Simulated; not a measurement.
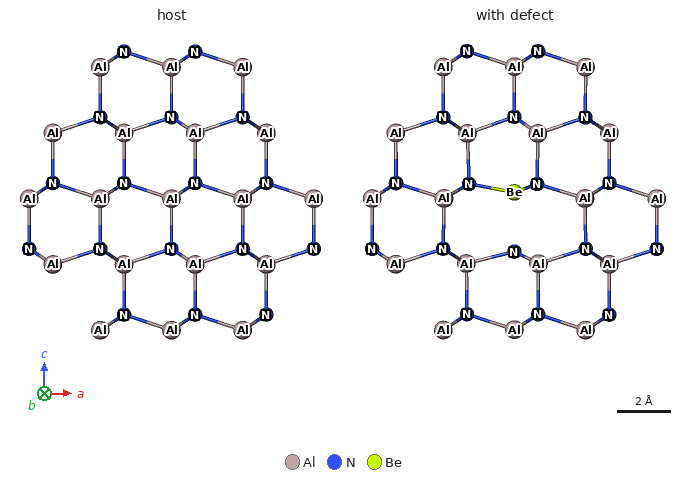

Left: perfect AlN. Right: the same region with one point defect, after relaxing the atoms in a supercell of 96 sites. Style: ball-and-stick. Shown: the atoms within 6.0 Å of one point, in a slice 3.4 Å thick across the line of sight, along the b axis.

Method: DFT, PBEsol, PAW, plane waves. Settings: plane-wave cutoff 420 eV; k-point mesh 1 × 1 × 1; mesh shifted by (0.25, 0.25, 0.25); collinear spin. Fermi-Dirac smearing of 0.01 eV. The axes drawn are those of the host's conventional cell.

**What kind of defect was made?**

An aluminium atom is replaced by beryllium.

The charge state of the cell is 0.

**How does the lattice respond?**

In the host the Al atom has 4 N at 1.89 to 1.90 Å; the Be atom ends with 3 N at 1.74 to 1.75 Å. Of the host's atoms, a nitrogen atom moves furthest from its site, by 0.11 Å. The Be atom itself moves 0.24 Å from where it was put. The cell's net moment is 1.00 μB.

Run time: the run behind this (96 atoms in its input, 3 SCF iterations) took 8.5 s of wall time on one NVIDIA GB200 GPU, with 8 threads of Arm Neoverse V2. The machine was shared, so the time is rough. The program was a development build.
